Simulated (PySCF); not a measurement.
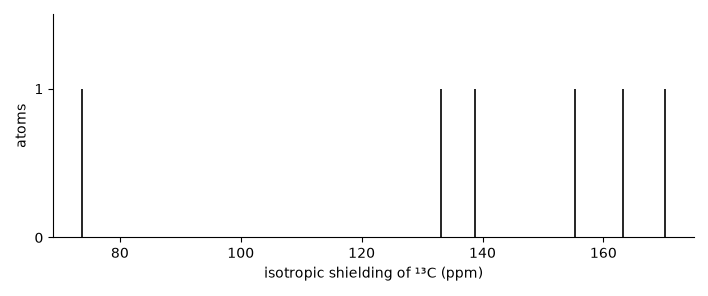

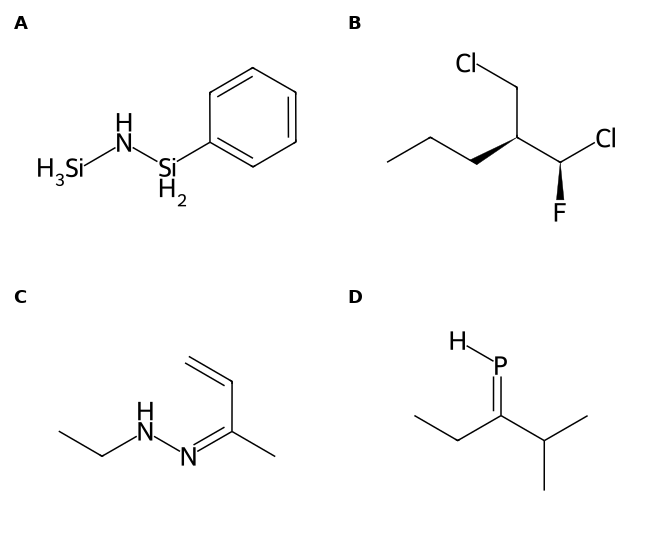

The sticks are computed shieldings of one of the molecules, for one fixed geometry (GFN2-xTB) with near-equal lines merged to their mean. Low shielding means a high chemical shift. Method: GIAO PBE0/pcSseg-1 NMR shielding, non-relativistic, gas phase (PySCF 2.14.0).

Question: Match the spectrum to a structure.

Answer: B, `CCC[C@@H](CCl)[C@H](F)Cl`. Its 6 C atoms give lines at 73.8, 133.1, 138.7, 155.2, 163.2, 170.1 ppm.

The geometry is semi-empirical. Around P, Si such bond lengths and angles can be off by a tenth of an ångström or more and by several degrees, and values that hang on the shape move with them.

Timing: 4 timed runs behind this (PBE0/pcSseg-1 NMR shielding; inputs of 20 atoms) took 32 to 48 s of wall time each, on one thread of Arm Neoverse V1 or Arm Neoverse V2 (where recorded). Some hosts were shared with other jobs.
